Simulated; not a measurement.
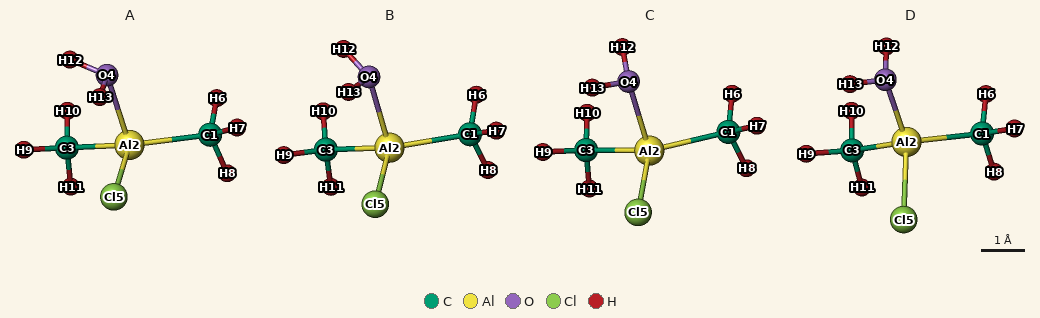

4 geometries from one relaxation of C2H8AlClO (coarse preliminary run), in shuffled order. Style: ball-and-stick. Shown from a free direction.

The start comes from a force field.

All numbers below come from RKS PBE-D4/def2-SVP. Settings: force threshold 0.03 eV/Å; at most 200 steps.

Order the frames from highest to lowest energy.

D, C, B, A. They are steps 0, 3, 8, 15, at +126.3 kJ/mol, +12.2 kJ/mol, +4.43 kJ/mol relative to the last. Over 12 accepted moves (15 points after the start) the energy falls by 126.3 kJ/mol. Largest force component: 8.3 eV/Å at the start, 0.016 eV/Å at the end. The line search rejected the trial steps at points 6, 10, 14 of the run, counted from 0. The atom that moves furthest after the best rigid fit is H12 (0.93 Å). By element the largest moves are H 0.93 Å, Cl 0.63 Å, Al 0.30 Å, O 0.23 Å, C 0.19 Å. Among the contacts that change: Al2–O4 1.850 → 2.047 Å, O4–H13 0.869 → 0.992 Å, C1–H7 1.161 → 1.110 Å, O4–H12 1.030 → 0.979 Å. Bond angles that change, for instance: O4–Al2–Cl5 108.3° → 87.1°, C1–Al2–C3 107.1° → 124.3°, Al2–O4–H13 108.4° → 95.2°. Among other motions, groups turn about Al2–O4 by about 65°. The run took 27 s on 4 threads of Arm Neoverse V1 (shared host).
